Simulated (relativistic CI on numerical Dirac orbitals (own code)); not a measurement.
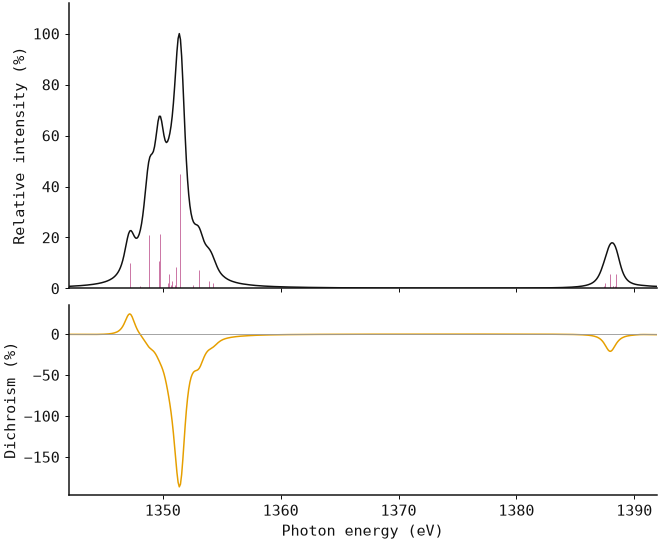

Computed core-level spectrum (absorption) of an ion of charge +3 in a field of Oh symmetry with B40 = −680, B60 = 320 cm⁻¹ (Wybourne parameters). Sticks are the strongest transitions, on a scale of their own. Multiplet model: relativistic Dirac–Coulomb–Breit theory, one configuration a step, Slater integrals scaled by 0.7, 300 K, Voigt broadening (Lorentzian 0.9 eV, Gaussian 0.4 eV full widths), computed with a radial Dirac CI code. Dichroism is for the ground state at zero temperature, magnetised by a magnetic field of 10 T along z.

Q: Identify the element and the shell or line.

A: M₄,₅ X-ray absorption of Ho³⁺, initial configuration [Xe] 4f¹⁰. The main maxima lie at 1347.3 eV (23), 1349.7 eV (68), 1351.4 eV (100) and 1388.1 eV (18), heights in % of the largest; the centroid is at 1354.1 eV. The lower edge holds 0.91 of the intensity (branching ratio, edges parted at 1372 eV), and the core spin-orbit splitting of the orbitals is 39.8 eV. The ground state has S = 1.92. The circular dichroism (Δm = −1 less Δm = +1) is largest at 1351.4 eV, −186 % of the isotropic maximum; its integrals over the lower and upper edge are −0.307 and −0.030 of the sum over the three polarisations. The magnetised ground state has ⟨Lz⟩ = −4.04 and ⟨Sz⟩ = −1.28.

Limits of the model: free-ion energies, so absolute edge positions are off by a few eV from solids.
